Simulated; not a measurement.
# H9N3OSi2: molecular dynamics

The plan is to follow the molecule's vibrations and see whether its bonds hold. The start is relaxed first. Runs: 150 steps of 0.5 fs under a Nosé-Hoover thermostat at 300 K; 150 steps of 0.25 fs under a Langevin thermostat at 500 K. SMILES of the start: N[Si](N)(N)O[SiH3].

Method: RKS PBE0/6-31G.

**1. The system as given**

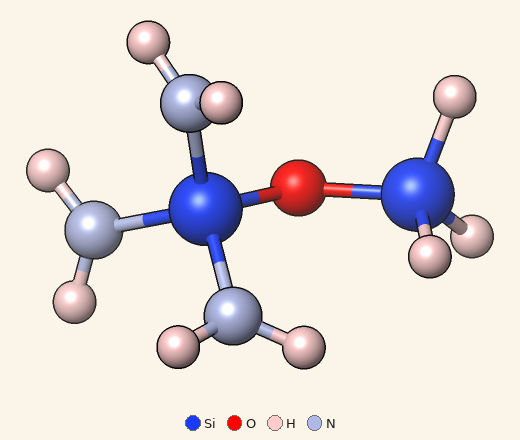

Start, viewed from a chosen angle; silicon blue, oxygen red, hydrogen pink, nitrogen light blue.

Structure file:

```xyz
15

Si    0.0000    0.0000    0.0000
O     0.0000    0.0000    1.6800
Si   -1.3147   -0.4067    2.6436
H    -2.2390   -1.2403    1.8804
H    -0.8506   -1.1432    3.8157
H    -1.9987    0.8095    3.0733
N     1.7163    0.0000   -0.6061
H     2.2145   -0.9180   -0.7868
H     2.2175    0.9180   -0.7783
N    -0.8572    1.4851   -0.6061
H    -1.8773    1.4300   -0.8888
H    -0.3367    2.4058   -0.6766
N    -0.8572   -1.4851   -0.6061
H    -1.3922   -2.1014    0.0704
H    -0.8219   -1.7344   -1.6357
```

**2. Preparing the start**

File input.yaml:

```yaml
crystal:
  periodic: [false, false, false]
  atoms:
    - { symbol: Si, position_ang: [0.0, 0.0, 0.0] }
    - { symbol: O, position_ang: [0.0, 0.0, 1.68] }
    - { symbol: Si, position_ang: [-1.3147, -0.4067, 2.6436] }
    - { symbol: H, position_ang: [-2.239, -1.2403, 1.8804] }
    - { symbol: H, position_ang: [-0.8506, -1.1432, 3.8157] }
    - { symbol: H, position_ang: [-1.9987, 0.8095, 3.0733] }
    - { symbol: "N", position_ang: [1.7163, 0.0, -0.6061] }
    - { symbol: H, position_ang: [2.2145, -0.918, -0.7868] }
    - { symbol: H, position_ang: [2.2175, 0.918, -0.7783] }
    - { symbol: "N", position_ang: [-0.8572, 1.4851, -0.6061] }
    - { symbol: H, position_ang: [-1.8773, 1.43, -0.8888] }
    - { symbol: H, position_ang: [-0.3367, 2.4058, -0.6766] }
    - { symbol: "N", position_ang: [-0.8572, -1.4851, -0.6061] }
    - { symbol: H, position_ang: [-1.3922, -2.1014, 0.0704] }
    - { symbol: H, position_ang: [-0.8219, -1.7344, -1.6357] }
basis:
  gaussian: { orbitals: "6-31G" }
hamiltonian:
  xc: pbe0
relax:
  f_tol: 0.02
  max_steps: 40
```

Launch:

```console
dft run input.yaml --threads 1 --pin off --max-ram 2048MiB --backend cpu --events-out ev --progress --plain --runs-dir out
```

Output, shortened:

```text
Warning: RAYON_NUM_THREADS=1 ignored (pool sized by the plan → 1); use --threads N
[...]
Functional definition: PBE0
[...]
1116 factors; integrals over basis functions are off by at most 1.7e-4 eV
[...]
mean field -22402.83963721 eV, -823.2891714773 hartree, gradient 2.8e-5 eV, S^2 0.000000; 0 other end points of the search recorded, 0 dependent functions left out
[...]
reference -22402.83966899 eV, -823.2891726452 hartree; 33, 33 occupied and 47, 47 virtual orbitals, 1116 factors
relax step   1: F+E_penalty+E_count = -22402.83963721 eV  Δ(F+E_penalty+E_count) = +0.000e0 eV  max|allowed force component| = 3.025e0 eV/Å  Δτ_max = 0.0000 Å  (25 SCF iters, accepted)
[...]
relax step   3: F+E_penalty+E_count = -22403.75202342 eV  Δ(F+E_penalty+E_count) = -1.436e-1 eV  max|allowed force component| = 4.118e-1 eV/Å  Δτ_max = 0.1433 Å  (29 SCF iters, accepted)
[...]
relax step   5: F+E_penalty+E_count = -22403.82618523 eV  Δ(F+E_penalty+E_count) = -2.153e-2 eV  max|allowed force component| = 8.105e-1 eV/Å  Δτ_max = 0.1954 Å  (29 SCF iters, accepted)
[...]
relax step   7: F+E_penalty+E_count = -22403.90017133 eV  Δ(F+E_penalty+E_count) = -1.442e-2 eV  max|allowed force component| = 1.541e-1 eV/Å  Δτ_max = 0.2000 Å  (28 SCF iters, accepted)
[...]
relax step   9: F+E_penalty+E_count = -22403.92823213 eV  Δ(F+E_penalty+E_count) = +5.285e-3 eV  max|allowed force component| = 6.841e-1 eV/Å  Δτ_max = 0.1989 Å  (29 SCF iters, rejected (line search))
[...]
relax step  10: F+E_penalty+E_count = -22403.94595603 eV  Δ(F+E_penalty+E_count) = -1.244e-2 eV  max|allowed force component| = 6.880e-2 eV/Å  Δτ_max = 0.0994 Å  (28 SCF iters, accepted)
[...]
relax step  11: F+E_penalty+E_count = -22403.95528409 eV  Δ(F+E_penalty+E_count) = -9.328e-3 eV  max|allowed force component| = 1.423e-1 eV/Å  Δτ_max = 0.0969 Å  (29 SCF iters, accepted)
[...]
1116 factors; integrals over basis functions are off by at most 1.7e-4 eV
```

**3. The output, continued: start relaxed**

The log, continued, shortened:

```text
mean field -22403.95387182 eV, -823.3301188440 hartree, gradient 1.5e-5 eV, S^2 0.000000; 0 other end points of the search recorded, 0 dependent functions left out
[...]
reference -22403.95390510 eV, -823.3301200670 hartree; 33, 33 occupied and 47, 47 virtual orbitals, 1116 factors
relax step  12: F+E_penalty+E_count = -22403.95387182 eV  Δ(F+E_penalty+E_count) = +1.412e-3 eV  max|allowed force component| = 4.086e-1 eV/Å  Δτ_max = 0.1476 Å  (29 SCF iters, rejected (line search))
[...]
relax step  18: F+E_penalty+E_count = -22403.96751305 eV  Δ(F+E_penalty+E_count) = +1.666e-5 eV  max|allowed force component| = 2.298e-2 eV/Å  Δτ_max = 0.0066 Å  (24 SCF iters, rejected (line search))
[...]
relax step  19: F+E_penalty+E_count = -22403.96762358 eV  Δ(F+E_penalty+E_count) = -9.387e-5 eV  max|allowed force component| = 5.194e-3 eV/Å  Δτ_max = 0.0032 Å  (24 SCF iters, accepted)
[...]
Atom 5 at    -1.412809     0.994748     3.340951 Å, force    -0.000608    -0.000345    -0.000153 eV/Å
Atom 6 at     1.574284     0.139579    -0.189384 Å, force    -0.005194    -0.002200    -0.000070 eV/Å
Atom 7 at     2.130759    -0.215743     0.569741 Å, force     0.002204    -0.001458     0.002210 eV/Å
Atom 8 at     2.093271     0.512095    -0.966211 Å, force     0.002811     0.002785    -0.003162 eV/Å
Atom 9 at    -0.805492     1.346554    -0.925733 Å, force    -0.000985    -0.002197    -0.000844 eV/Å
Atom 10 at    -1.726852     1.379828    -1.329877 Å, force    -0.000743     0.000916    -0.000383 eV/Å
Atom 11 at    -0.348727     2.237966    -0.825328 Å, force     0.000357    -0.001221     0.000377 eV/Å
Atom 12 at    -0.910573    -1.405246    -1.116366 Å, force     0.002566     0.002846     0.000975 eV/Å
Atom 13 at    -1.121839    -2.285408    -0.676992 Å, force    -0.001148    -0.000367     0.001253 eV/Å
Atom 14 at    -1.032299    -1.384624    -2.114760 Å, force    -0.000233    -0.001250    -0.001913 eV/Å
Dipole moment:    -0.007844     0.102964    -0.214329 e Å
```

Wall time 2.2 min (1 thread of Arm Neoverse V1, shared host); peak memory 0.2 GiB.

Relaxation path:

```
step  energy from step 1 (eV)  largest force component (eV/Å)
   1                   0.0000                          3.0246
   2                  -0.7688                          1.4972
   3                  -0.9124                          0.4118
   4                  -0.9650                          0.2424
   5                  -0.9865                          0.8105
   6                  -1.0461                          0.1623
   7                  -1.0605                          0.1541
   8                  -1.0939                          0.1473
  9x                  -1.0886                          0.6841
  10                  -1.1063                          0.0688
  11                  -1.1156                          0.1423
 12x                  -1.1142                          0.4086
  13                  -1.1222                          0.0556
  14                  -1.1258                          0.0418
 15x                  -1.1257                          0.1861
  16                  -1.1276                          0.0461
  17                  -1.1279                          0.0338
 18x                  -1.1279                          0.0230
  19                  -1.1280                          0.0052
```

Step 1 is the start. 4 steps were tried and not accepted (9, 12, 15, 18; marked x where the table lists them).

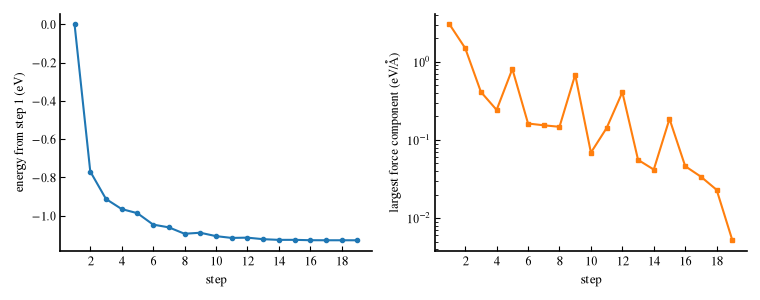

How energy and force went from step to step.

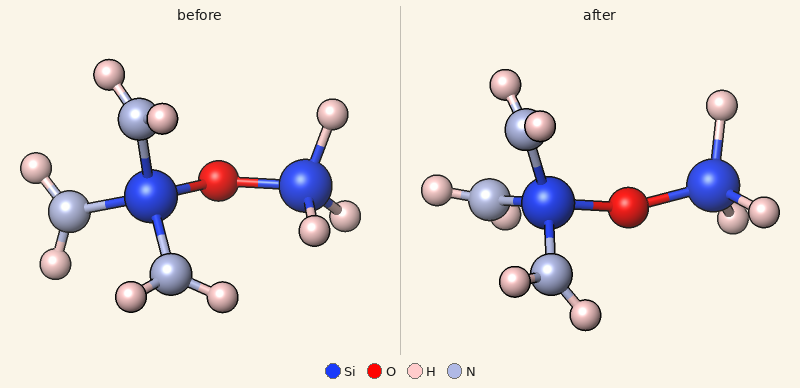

Before and after, at one scale.

After: Bond lengths: Si1–O2 1.691 Å, O2–Si3 1.687 Å, Si3–H4 1.507 Å, Si3–H5 1.504 Å, Si3–H6 1.508 Å, Si1–N7 1.746 Å, N7–H8 1.006 Å, N7–H9 1.006 Å, Si1–N10 1.741 Å, N10–H11 1.007 Å, N10–H12 1.007 Å, Si1–N13 1.747 Å, N13–H14 1.006 Å, N13–H15 1.006 Å. Angles (14 of 22 angles, heavy atoms first): Si1–O2–Si3 158.0°, O2–Si1–N7 102.1°, O2–Si1–N10 120.6°, O2–Si1–N13 102.8°, N7–Si1–N10 105.1°, N7–Si1–N13 123.0°, N10–Si1–N13 104.6°, O2–Si3–H4 110.9°, O2–Si3–H5 109.0°, O2–Si3–H6 111.3°, Si1–N7–H8 120.8°, Si1–N7–H9 123.2°, Si1–N10–H11 122.1°, Si1–N10–H12 122.0°.

**4. Run 1**

150 steps of 0.5 fs under a Nosé-Hoover thermostat at 300 K, from the relaxed start.

File input.yaml:

```yaml
crystal:
  periodic: [false, false, false]
  atoms:
    - { symbol: Si, position_ang: [-0.153391, -0.107798, -0.224839] }
    - { symbol: O, position_ang: [-0.487247, -0.513441, 1.382789] }
    - { symbol: Si, position_ang: [-1.233038, -0.433877, 2.893892] }
    - { symbol: H, position_ang: [-2.587514, -1.094788, 2.860347] }
    - { symbol: H, position_ang: [-0.375733, -1.150545, 3.90067] }
    - { symbol: H, position_ang: [-1.412809, 0.994748, 3.340951] }
    - { symbol: "N", position_ang: [1.574284, 0.139579, -0.189384] }
    - { symbol: H, position_ang: [2.130759, -0.215743, 0.569741] }
    - { symbol: H, position_ang: [2.093271, 0.512095, -0.966211] }
    - { symbol: "N", position_ang: [-0.805492, 1.346554, -0.925733] }
    - { symbol: H, position_ang: [-1.726852, 1.379828, -1.329877] }
    - { symbol: H, position_ang: [-0.348727, 2.237966, -0.825328] }
    - { symbol: "N", position_ang: [-0.910573, -1.405246, -1.116366] }
    - { symbol: H, position_ang: [-1.121839, -2.285408, -0.676992] }
    - { symbol: H, position_ang: [-1.032299, -1.384624, -2.11476] }
basis:
  gaussian: { orbitals: "6-31G" }
hamiltonian:
  xc: pbe0
md:
  timestep: 0.5
  n_steps: 150
  ensemble: nvt_nose_hoover
  temperature: 300.0
  initial_velocities: maxwell_boltzmann
  seed: 461970
```

Launch:

```console
dft run input.yaml --threads 1 --pin off --max-ram 2048MiB --backend cpu --events-out ev --progress --plain --runs-dir out
```

Output, shortened:

```text
Warning: RAYON_NUM_THREADS=1 ignored (pool sized by the plan → 1); use --threads N
[...]
[... 1 set-up line as earlier in the session ...]
[...]
1114 factors; integrals over basis functions are off by at most 1.7e-4 eV
[...]
mean field -22403.96760789 eV, -823.3306236354 hartree, gradient 2.3e-5 eV, S^2 0.000000; 0 other end points of the search recorded, 0 dependent functions left out
[...]
reference -22403.96764082 eV, -823.3306248456 hartree; 33, 33 occupied and 47, 47 virtual orbitals, 1114 factors
md step     0: t =     0.00 fs  T =   300.0 K  F+E_penalty+E_count = -22403.96760789 eV  E_kin = 0.504114 eV  conserved = -22403.46349390 eV  (26 SCF iters)
[...]
md step    18: t =     9.00 fs  T =   166.7 K  F+E_penalty+E_count = -22403.74264520 eV  E_kin = 0.280131 eV  conserved = -22403.46310863 eV  (27 SCF iters)
[...]
md step    36: t =    18.00 fs  T =   182.6 K  F+E_penalty+E_count = -22403.76664901 eV  E_kin = 0.306765 eV  conserved = -22403.46287532 eV  (31 SCF iters)
[...]
md step    54: t =    27.00 fs  T =   126.3 K  F+E_penalty+E_count = -22403.66670468 eV  E_kin = 0.212209 eV  conserved = -22403.46233879 eV  (32 SCF iters)
[...]
md step    72: t =    36.00 fs  T =   142.0 K  F+E_penalty+E_count = -22403.68606526 eV  E_kin = 0.238673 eV  conserved = -22403.46218018 eV  (31 SCF iters)
md step    73: t =    36.50 fs  T =   147.5 K  F+E_penalty+E_count = -22403.69491636 eV  E_kin = 0.247839 eV  conserved = -22403.46231412 eV  (31 SCF iters)
md step    74: t =    37.00 fs  T =   148.5 K  F+E_penalty+E_count = -22403.69586496 eV  E_kin = 0.249458 eV  conserved = -22403.46210968 eV  (31 SCF iters)
```

**5. More of the same log: dynamics from the start**

Output, continued, shortened:

```text
md step    75: t =    37.50 fs  T =   147.0 K  F+E_penalty+E_count = -22403.69242594 eV  E_kin = 0.246969 eV  conserved = -22403.46163031 eV  (31 SCF iters)
[...]
md step    94: t =    47.00 fs  T =   152.5 K  F+E_penalty+E_count = -22403.68971238 eV  E_kin = 0.256253 eV  conserved = -22403.46108165 eV  (32 SCF iters)
[...]
md step   113: t =    56.50 fs  T =   143.4 K  F+E_penalty+E_count = -22403.65834001 eV  E_kin = 0.241043 eV  conserved = -22403.46064981 eV  (24 SCF iters)
[...]
md step   132: t =    66.00 fs  T =   113.5 K  F+E_penalty+E_count = -22403.59258123 eV  E_kin = 0.190761 eV  conserved = -22403.46038113 eV  (25 SCF iters)
[...]
md step   149: t =    74.50 fs  T =   136.3 K  F+E_penalty+E_count = -22403.61446462 eV  E_kin = 0.229090 eV  conserved = -22403.46075510 eV  (31 SCF iters)
[...]
Atom 5 at    -1.024471     1.026730     3.409985 Å, force     0.162952     0.371666    -0.137056 eV/Å
Atom 6 at     1.516550     0.125574    -0.093793 Å, force    -1.116767     0.409194    -0.248362 eV/Å
Atom 7 at     2.057930    -0.377270     0.585381 Å, force     0.339165     0.194887    -0.138818 eV/Å
Atom 8 at     1.922938     0.825079    -0.696297 Å, force     0.528816    -0.329683     0.242994 eV/Å
Atom 9 at    -0.787666     1.421450    -0.911670 Å, force     0.118198    -1.523915     0.645544 eV/Å
Atom 10 at    -1.696713     1.456777    -1.353938 Å, force     0.301494     0.522486     0.069006 eV/Å
Atom 11 at    -0.320598     2.249727    -0.574315 Å, force    -0.459211     0.238089    -0.341989 eV/Å
Atom 12 at    -0.810000    -1.487711    -1.250106 Å, force     0.284911     3.049877     1.782598 eV/Å
Atom 13 at    -0.834685    -2.364662    -0.835499 Å, force    -0.270225    -1.839821     0.748701 eV/Å
Atom 14 at    -0.658594    -1.459456    -2.211931 Å, force     0.153520    -0.032752    -1.739183 eV/Å
Dipole moment:     0.125653     0.209698    -0.107521 e Å
```

Wall time 17 min (1 thread of Arm Neoverse V1, shared host); peak memory 0.2 GiB.

**6. The trajectory**

One step in 8; energies are changes from step 0:

```csv
time (fs),T (K),potential energy change (meV/atom),conserved energy change (meV/atom)
0.0,300,0.0,0.00
4.0,185,12.9,0.06
8.0,147,17.3,0.09
12.0,110,21.5,0.14
16.0,114,21.1,0.17
20.0,165,15.5,0.16
24.0,128,19.8,0.14
28.0,131,19.6,0.09
32.0,183,13.9,0.05
36.0,142,18.8,0.09
40.0,200,12.5,0.05
44.0,152,18.3,0.14
48.0,166,17.1,0.16
52.0,199,13.9,0.15
56.0,156,19.1,0.16
60.0,173,17.6,0.12
64.0,170,18.4,0.07
68.0,170,18.7,0.08
72.0,216,14.2,0.08
75.0,122,25.2,0.20
```

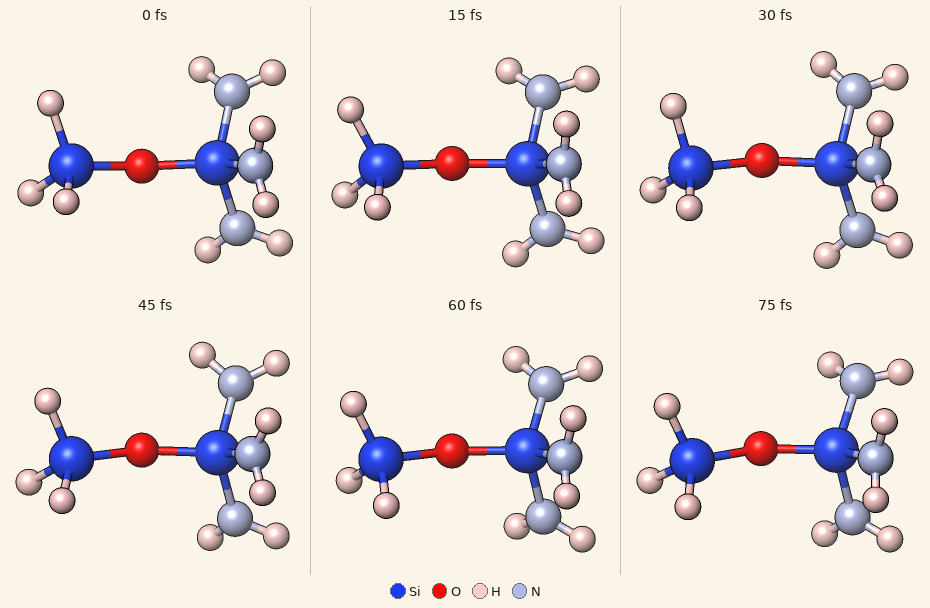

The system at six times, viewed from a chosen angle. Sticks join atoms within a bonding distance in each frame.

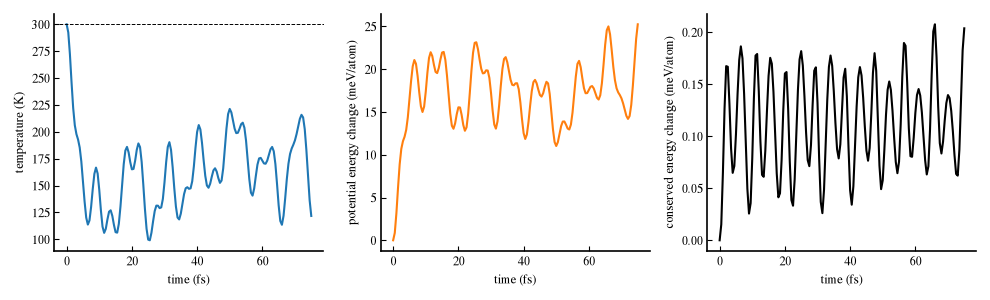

Time series of the run, each on its own scale. The dashed line is the set temperature.

(Continued in part 2 of 2.)
